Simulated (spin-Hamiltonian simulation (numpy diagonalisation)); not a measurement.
# A muon bound to an electron: polarisation and precession

Computed from the exact levels of a muon and an electron spin that couple to one another. The muon's hyperfine coupling is 1960 MHz, the same in all directions. In the right-hand plot larger points have a larger amplitude, and those under 0.02 are left out.

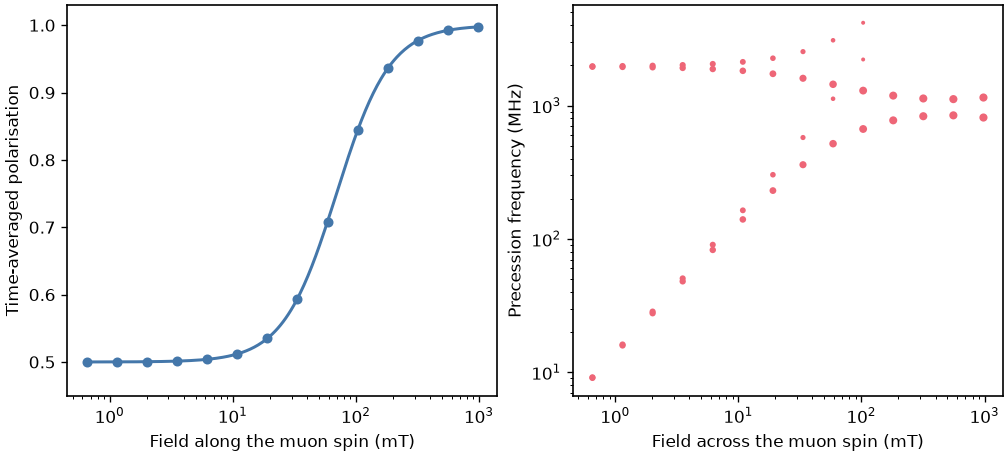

At low field half of the polarisation is lost to oscillations between muon and electron. A field along the spin restores it: P = 1/2 + x²/(2(1 + x²)) with x = B/B₀ (the line). B₀ is the hyperfine coupling over the summed gyromagnetic ratios, 69.6 mT here, and there P is 0.75. At 980 mT across the spin two frequencies remain, 812.42 and 1147.6 MHz; their sum is the hyperfine coupling.
